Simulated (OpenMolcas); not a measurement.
# One shape, several levels: CH4 (methane)

We compute a comparison of 5 runs (HF/cc-pVTZ, B3LYP/6-31G*, CPF/ANO-R1, ACPF/def2-TZVPD, SOS-MP2/def2-TZVPP) of CH4 (methane). 

The calculation is run with OpenMolcas 26.06.

4 further runs of the same task are left out: 4 set aside as unsound or not needed.

### Step 1. Starting point

CH4 has 5 atoms, charge 0, and is taken as a singlet. As SMILES, `C`. The coordinates come from a PBE0-D4/def2-TZVP relaxation.

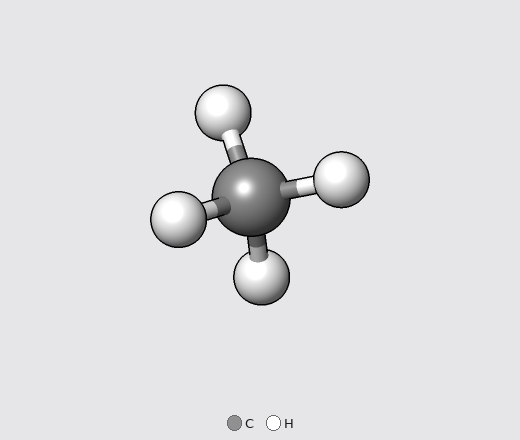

Viewed from a chosen angle; carbon grey, hydrogen white.

### Step 2. The charge distribution at HF/cc-pVTZ (run 1)

Contents of job.inp:

```
&GATEWAY
COORD
5
angstrom
C        0.000000       0.000000       0.000000
H        0.159000      -0.243200       1.050200
H       -1.006700       0.395200      -0.132900
H        0.119700      -0.899500      -0.603300
H        0.728100       0.747400      -0.313900
BASIS = cc-pVTZ
GROUP = NoSym
&SEWARD
&SCF
PRORBITALS = 1
&LOCALISATION
PIPEK-MEZEY
```

Started as:

```sh
$ export MOLCAS_MEM=1860
$ pymolcas job.inp > job.log
```

The program printed:

```text
--- Start Module: gateway ---
[...]
--- Stop Module: gateway /rc=_RC_ALL_IS_WELL_ ---
[...]
      Basis functions           86
[...]
--- Start Module: scf ---
[...]
       Convergence after   9 Iterations
[...]
::    Total SCF energy                                -40.2133154099
[...]
      Total spin, S                                     0.0000000000
[...]
      Total electronic charge=   10.000000
      Total            charge=   -0.000000
[...]
      Dipole Moment (debye):
      Origin of the operator (angstrom)=    0.0000   -0.0000    0.0000
                   X=  2.4064E-05               Y=  3.3007E-05               Z=  2.7075E-05           Total=  4.9006E-05
      Quadrupole Moment (debye*angstrom):
[...]
--- Stop Module: scf /rc=_RC_ALL_IS_WELL_ ---
[...]
--- Start Module: localisation ---
[...]
--- Stop Module: localisation /rc=_RC_ALL_IS_WELL_ ---
[...]
```

Wall time 5.1 s (1 thread of Arm Neoverse V1, shared host); peak memory 0.47 GiB.

Atomic charges (e):

```
atom  Mulliken
  C1    -0.366
  H2    +0.091
  H3    +0.091
  H4    +0.091
  H5    +0.091
```

### Step 3. Energy and forces at B3LYP/6-31G(d) (Cartesian functions) (run 2)

Contents of calc.inp:

```
>>> EXPORT MOLCAS_PRINT=2

&GATEWAY
 BASLIB
 $CurrDir
 COORD
 5
 bohr
 C      0.00000000     0.00000000     0.00000000
 H      0.30046645    -0.45958139     1.98459038
 H     -1.90238729     0.74681976    -0.25114460
 H      0.22620022    -1.69980865    -1.14007177
 H      1.37590959     1.41238131    -0.59318503
 BASIS
 6-31Gs
 GROUP
 NoSym

&SEWARD
 GRIDINPUT
 Grid=UltraFine
 End of Grid

&SCF
 KSDFT
 B3LYP
 THRESHOLDS
 1e-10 1e-07 1e-07 1e-05
 PRORBITALS
 1 2

&ALASKA
```

The basis set 6-31G* is read from a file made from the Basis Set Exchange's data (not shown).

Started as:

```sh
$ export MOLCAS_MEM=1860
$ pymolcas calc.inp > calc.log
```

The program printed:

```text
--- Start Module: gateway ---
[...]
--- Stop Module: gateway /rc=_RC_ALL_IS_WELL_ ---
[...]
      Basis functions           23
[...]
--- Start Module: scf ---
[...]
       Convergence after   8 Iterations
[...]
::    Total KS-DFT energy                             -40.5183497213
[...]
      Total spin, S                                     0.0000000000
[...]
      Total electronic charge=   10.000000
      Total            charge=   -0.000000
[...]
      Dipole Moment (debye):
      Origin of the operator (angstrom)=    0.0000   -0.0000    0.0000
                   X=  3.3012E-05               Y=  2.0908E-05               Z=  3.5511E-05           Total=  5.2801E-05
      Quadrupole Moment (debye*angstrom):
[...]
--- Stop Module: scf /rc=_RC_ALL_IS_WELL_ ---
[...]
--- Start Module: alaska ---
[...]
 *              Molecular gradients               *
 **************************************************
  Irreducible representation: a
 ------------------------------------------------------------------------------------------
                              X                       Y                       Z
 ------------------------------------------------------------------------------------------
  C1               -9.87566331162227E-06    3.74979712248150E-05   -9.50314308986077E-06
  H2               -3.54544057618311E-04    5.52959321348856E-04   -2.36128959967097E-03
  H3                2.27427794949420E-03   -8.98831300955916E-04    3.05456003554916E-04
  H4               -2.65409931739846E-04    2.00924804067171E-03    1.34611191027445E-03
  H5               -1.64444829682520E-03   -1.70087403228414E-03    7.19224828928056E-04
 ------------------------------------------------------------------------------------------
--- Stop Module: alaska /rc=_RC_ALL_IS_WELL_ ---
[...]
```

Wall time 5.7 s (1 thread of Arm Neoverse V1, shared host); peak memory 0.37 GiB.

### Step 4. The energy at CPF/ANO-R1 (sfX2C) (run 3)

Contents of input.xyz:

```xyz
5

C      0.000000     0.000000     0.000000
H      0.159000    -0.243200     1.050200
H     -1.006700     0.395200    -0.132900
H      0.119700    -0.899500    -0.603300
H      0.728100     0.747400    -0.313900
```

Contents of run.input:

```
* CH4 CPF

&gateway
 coord=input.xyz
 basis=ANO-R1
 group=NoSym

&seward

&scf
 thresholds=1e-06 0.001 0.001 0.01
 prorbitals=1 1

&motra
 frozen=1

&guga
 electrons=8
 spin=1
 inactive=4
 active=0
 ciall=1

&cpf
 cpf
```

Started as:

```sh
$ export MOLCAS_MEM=1860
$ pymolcas run.input > run.log
```

The program printed:

```text
--- Start Module: gateway ---
[...]
--- Stop Module: gateway /rc=_RC_ALL_IS_WELL_ ---
[...]
      Basis functions           34
[...]
       Convergence after   7 Iterations
[...]
::    Total SCF energy                                -40.2260654941
[...]
      Total spin, S                                     0.0000000000
[...]
      *** WARNING: Default frozen orbitals is overwritten by user input.
      *** Default values:   1
[...]
--- Start Module: guga ---
[...]
--- Stop Module: guga /rc=_RC_ALL_IS_WELL_ ---
--- Start Module: cpf ---
[...]
      Active orbitals                            0       0
[...]
      Spin quantum number                      0.0
[...]
     FINAL CPF ENERGY          -40.41459992
     FINAL CORRELATION ENERGY   -0.18853442  REFERENCE ENERGY     -40.22606550
[...]
      Total electronic charge=   10.000000
      Total            charge=    0.000000
[...]
      Dipole Moment (debye):
      Origin of the operator (angstrom)=    0.0000   -0.0000    0.0000
                   X=  2.5470E-05               Y=  1.2594E-05               Z=  1.5388E-05           Total=  3.2312E-05
      Quadrupole Moment (debye*angstrom):
[...]
--- Stop Module: cpf /rc=_RC_ALL_IS_WELL_ ---
[...]
```

It took 2.5 s on 1 thread of Arm Neoverse V1, shared host; peak memory 0.38 GiB.

Run 4 isn't shown in full; the table further down has it.

### Step 5. A single-point energy at SOS-MP2/def2-TZVPP (RICD fitting) (run 5)

Contents of mol.input:

```
&GATEWAY
  Coord
  5
  angstrom
  C        0.000000       0.000000       0.000000
  H        0.159000      -0.243200       1.050200
  H       -1.006700       0.395200      -0.132900
  H        0.119700      -0.899500      -0.603300
  H        0.728100       0.747400      -0.313900
  Basis=def2-TZVPP
  Group=NoSym
  RICD
  aCD

&SEWARD

&SCF
  Iterations=30
  PrOrbitals=1 2

&MBPT2
  SOSMP2
  Frozen=0
```

Started as:

```sh
$ export MOLCAS_MEM=1860
$ pymolcas mol.input > mol.log
```

The program printed:

```text
--- Start Module: gateway ---
[...]
--- Stop Module: gateway /rc=_RC_ALL_IS_WELL_ ---
[...]
      Basis functions           87
[...]
--- Start Module: scf ---
[...]
       Convergence after   9 Iterations
[...]
::    Total SCF energy                                -40.2143264446
[...]
      Total spin, S                                     0.0000000000
[...]
      Total electronic charge=   10.000000
      Total            charge=   -0.000000
[...]
      Dipole Moment (debye):
      Origin of the operator (angstrom)=    0.0000   -0.0000    0.0000
                   X=  2.4257E-05               Y=  3.2517E-05               Z=  2.7252E-05           Total=  4.8872E-05
      Quadrupole Moment (debye*angstrom):
[...]
--- Stop Module: scf /rc=_RC_ALL_IS_WELL_ ---
[...]
--- Start Module: mbpt2 ---
[...]
WARNING!
Default frozen orbitals as non valence orbitals is overwritten by user input.
Default values:   1
[...]
::    Total MBPT2 energy                              -40.4289702187
[...]
--- Stop Module: mbpt2 /rc=_RC_ALL_IS_WELL_ ---
[...]
```

Wall time 2.5 s (1 thread of Arm Neoverse V1, shared host).

### Step 6. All runs side by side

```
run                               level  Cartesian functions        task  energy (Eh)  dipole moment (D) of the reference  HOMO energy (eV)  LUMO energy (eV)  wall time
  1                          HF/cc-pVTZ                   no  properties   -40.213315                                0.00            -14.82              3.90      5.1 s
  2  B3LYP/6-31G* (Cartesian functions)                  yes    gradient   -40.518350                                0.00            -10.60              3.23      5.7 s
  3                  CPF/ANO-R1 (sfX2C)                   no      energy   -40.414600                                0.00            -14.79              3.43      2.5 s
  4                     ACPF/def2-TZVPD                   no      energy   -40.425372                                0.00            -14.82              2.10      5.1 s
  5   SOS-MP2/def2-TZVPP (RICD fitting)                   no      energy   -40.428970                                0.00            -14.82              4.07      2.5 s
```

### Step 7. Outcome

```
                                    quantity         value
                         run 5: total energy  -40.42897 Eh
   run 5: dipole moment (mean-field density)        0.00 D
  run 5: HOMO energy (Hartree–Fock orbitals)     -14.82 eV
  run 5: LUMO energy (Hartree–Fock orbitals)       4.07 eV
run 5: HOMO–LUMO gap (Hartree–Fock orbitals)      18.90 eV
                   run 5: correlation energy    -214.6 mEh
```

All runs together took 21 s, the longest 5.7 s.
